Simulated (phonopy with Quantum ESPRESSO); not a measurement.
# How the atoms of VSe₂ vibrate

A single layer of VSe₂ with a hexagonal cell, 3.1 Å from its lowest to its highest nuclei; a = 3.230 Å in the plane. The arrows show how the atoms move in two of the vibrations at the zone centre; half a period later all arrows turn round. Modes computed with LDA in Quantum ESPRESSO and phonopy by finite displacements in a 1 × 1 × 1 supercell (15 × 15 × 1 k-points for the unit cell).

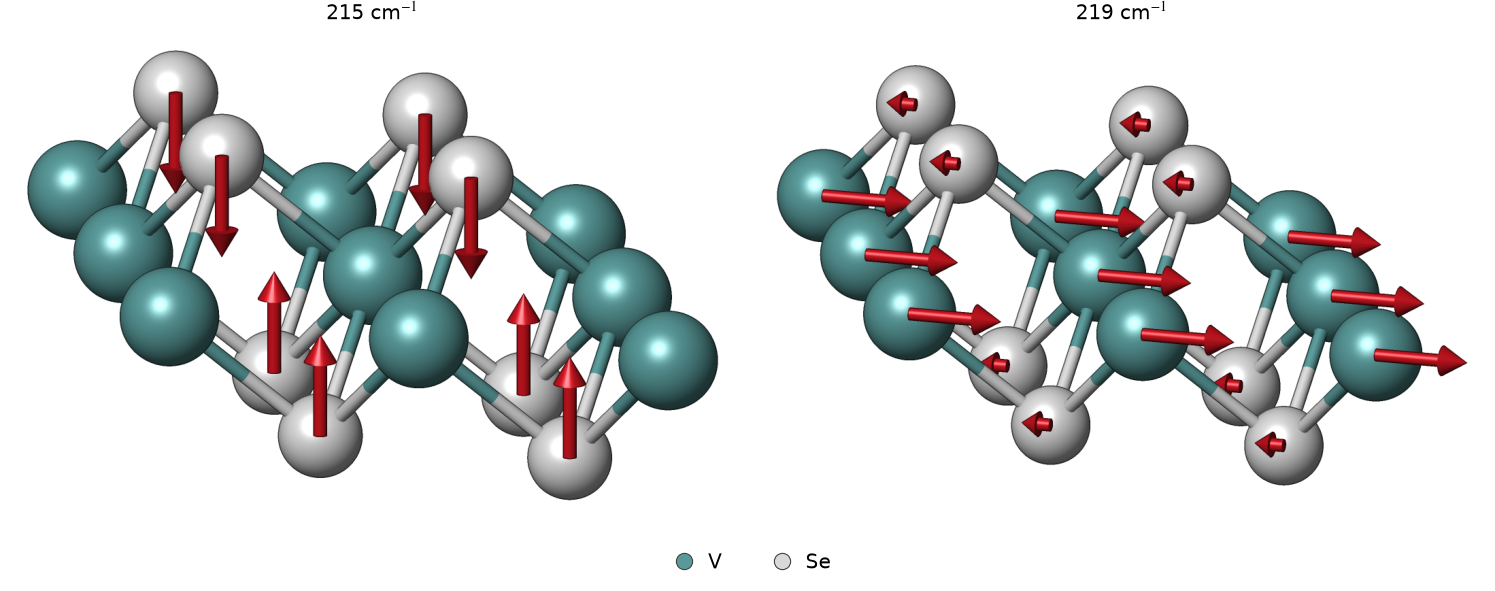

The mode at 215 cm⁻¹: the V atom stays at rest and the Se atoms move. The mode at 219 cm⁻¹ is twofold, so the motion can also point elsewhere; in it V has 76 % of the kinetic energy.

The run is spin-polarised.

Cost of the run (Quantum ESPRESSO, forces on displaced supercells, LDA, spin-polarised, VSe2, 3 atoms, k-mesh 15×15×1, supercell 1×1×1): 4.1 min of wall time on 4 threads of Arm Neoverse V2, shared host.

[This study's Quantum ESPRESSO runs used version 7.5.]
